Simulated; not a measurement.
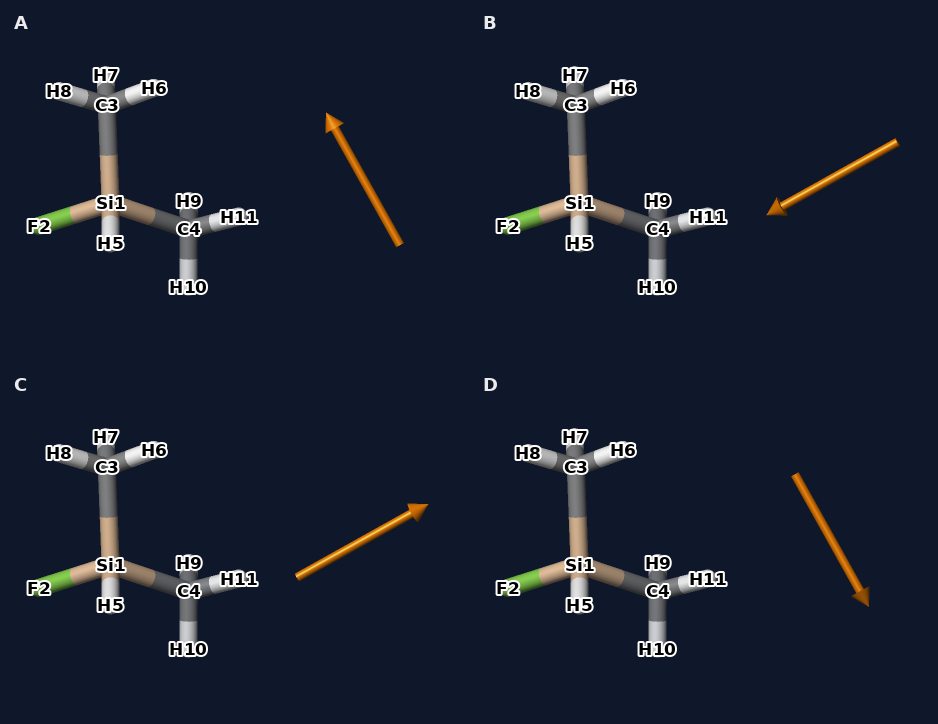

The same molecule four times, each with an arrow. The geometry was computed by an optimisation with PBE0-D4/def2-TZVP. Method: RKS PBE0-D4/def2-TZVP.

> Which arrow points along the dipole moment, from the negative to the positive end?

C. The dipole moment is 1.84 D; it points from the side of F2 to the side of H6, H11 (the outermost atoms at the two ends).

Run time: the PBE0-D4/def2-TZVP relaxation behind this (11 atoms in its input) took 17 s (wall time) on 4 threads of AMD EPYC. The host was shared, so the time is rough. The program was a development build.
